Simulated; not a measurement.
Atomic calculation for Hf (charge +3.5)

System: Hf with charge +3.5 in the configuration [Xe] 4f14 5d0.5 (both spins equally filled).
Method: scalar-relativistic Kohn-Sham, BLYP, spin-polarised, spherical densities, finite nucleus (the in-house radial solver).

### Input file
```
Z 72
configuration [Xe] 4f14 5d0.25 5d0.25
relativity scalar-relativistic
functional b88,lyp
spin polarised
nucleus finite rms 5.347 fm
c 137.035999084
```

Energies in input and log are in hartree, lengths in bohr (the nuclear radius in fm).

Hardware: 1 CPU thread, shared host.

### The program's output
```
1s      1   1.0000       -2399.96818397
2s      1   1.0000        -411.50705793
2p      1   3.0000        -361.57773053
3s      1   1.0000         -94.71601536
3p      1   3.0000         -79.79432922
3d      1   5.0000         -62.10766305
4s      1   1.0000         -20.06818667
4p      1   3.0000         -15.17178661
4d      1   5.0000          -8.83890969
4f      1   7.0000          -1.86244482
5s      1   1.0000          -3.70181618
5p      1   3.0000          -2.52888765
5d      1   0.2500          -1.20721960
1s      2   1.0000       -2399.96818397
2s      2   1.0000        -411.50705793
2p      2   3.0000        -361.57773053
3s      2   1.0000         -94.71601536
3p      2   3.0000         -79.79432922
3d      2   5.0000         -62.10766305
4s      2   1.0000         -20.06818667
4p      2   3.0000         -15.17178661
4d      2   5.0000          -8.83890969
4f      2   7.0000          -1.86244482
5s      2   1.0000          -3.70181618
5p      2   3.0000          -2.52888765
5d      2   0.2500          -1.20721960
Etot -15074.91175948285
Ekin 16512.599959266878
Encl -37098.20310477949
Eh 5818.236084845521
Exc -307.5446988157608
err 7.490519064586571e-09
it 16
```

### Orbitals

```tsv
orbital	occupation	energy (eV)	⟨r⟩ (bohr)	outer maximum (bohr)
1s up	1	−65306.5	0.01899	0.0119
1s down	1	−65306.5	0.01899	0.0119
2s up	1	−11197.7	0.08038	0.0681
2s down	1	−11197.7	0.08038	0.0681
2p up	3	−9839.0	0.07172	0.0557
2p down	3	−9839.0	0.07172	0.0557
3s down	1	−2577.4	0.2087	0.192
3s up	1	−2577.4	0.2087	0.192
3p up	3	−2171.3	0.2085	0.190
3p down	3	−2171.3	0.2085	0.190
3d up	5	−1690.0	0.1890	0.155
3d down	5	−1690.0	0.1890	0.155
4s down	1	−546.083	0.4683	0.437
4s up	1	−546.083	0.4683	0.437
4p up	3	−412.845	0.4977	0.458
4p down	3	−412.845	0.4977	0.458
4d down	5	−240.519	0.5353	0.471
4d up	5	−240.519	0.5353	0.471
5s up	1	−100.732	1.127	1.01
5s down	1	−100.732	1.127	1.01
5p up	3	−68.815	1.316	1.15
5p down	3	−68.815	1.316	1.15
4f down	7	−50.680	0.6718	0.454
4f up	7	−50.680	0.6718	0.454
5d up	0.25	−32.850	1.885	1.55
5d down	0.25	−32.850	1.885	1.55
```

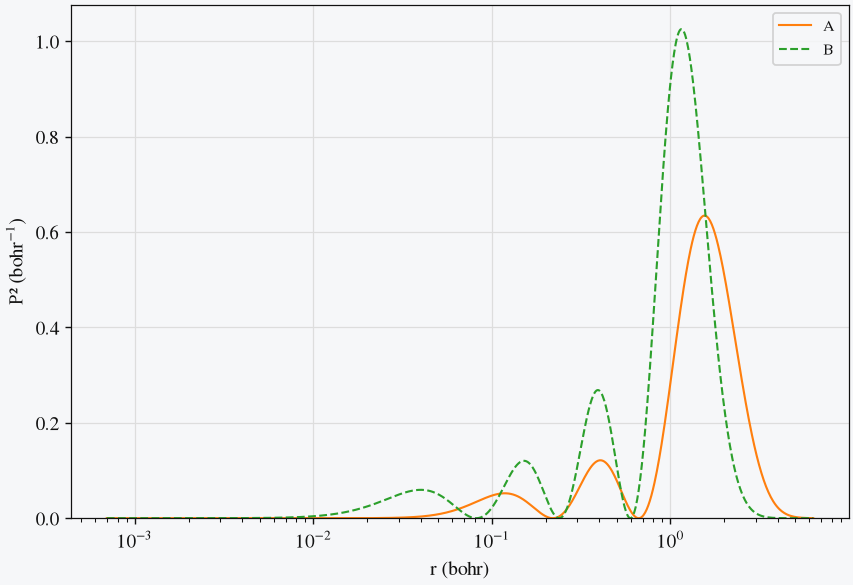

Fig. 1: The radial probability densities P² of 5p and 5d. A is 5d; B is 5p. 5p: outer maximum at 1.15 bohr, ⟨r⟩ = 1.32 bohr, 3 nodes, eigenvalue −68.8 eV; 5d: outer maximum at 1.55 bohr, ⟨r⟩ = 1.89 bohr, 2 nodes, eigenvalue −32.9 eV.

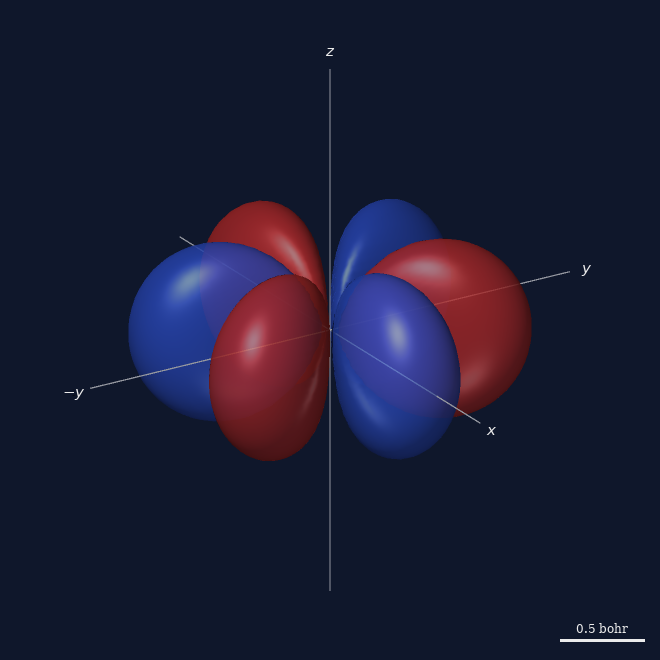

Fig. 2: The 4f(x(x²−3y²)) orbital. The surface of constant |ψ| that holds about 85 % of the electron is drawn, blue where ψ is positive and red where it is negative. The radial function comes from the spherical calculation and is multiplied by a real spherical harmonic; the overall sign is chosen so that the largest lobe of P(r) is positive; at the scalar-relativistic level it is the large component. It has three nodal planes that hold the z axis and no radial node. The maximum of P² lies at 0.454 bohr, ⟨r⟩ = 0.672 bohr, 90 % of the charge lies within 1.14 bohr, and the eigenvalue is −50.7 eV, with 14 electrons in the shell.

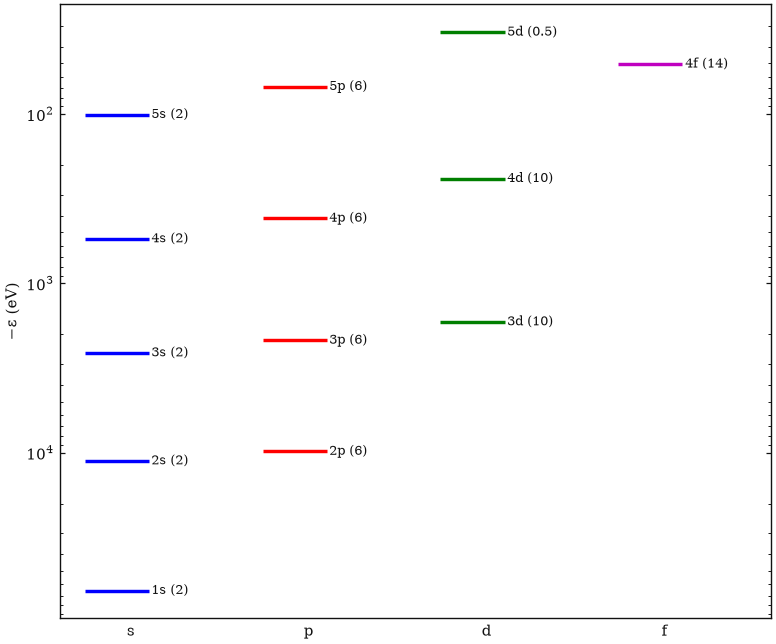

Fig. 3: All occupied levels, on a logarithmic scale of binding energy, are drawn by angular momentum (occupations in brackets). The highest occupied level is 5d at −32.9 eV. The highest 6 occupied levels, from the top down, are 5d (−32.9 eV), 4f (−50.7 eV), 5p (−68.8 eV), 5s (−100.7 eV), 4d (−240.5 eV), 4p (−412.8 eV).

### Key numbers

```tsv
quantity	value
outcome	converged
total energy	−15074.9118 hartree
kinetic energy	16512.6000 hartree
electron–nucleus energy	−37098.2031 hartree
Hartree energy	5818.2361 hartree
exchange–correlation energy	−307.544699 hartree
radius at density 0.001 e/bohr³	3.09 bohr
SCF iterations	16
```

Run time: the run behind this took 0.3 s on one thread (processor not recorded).
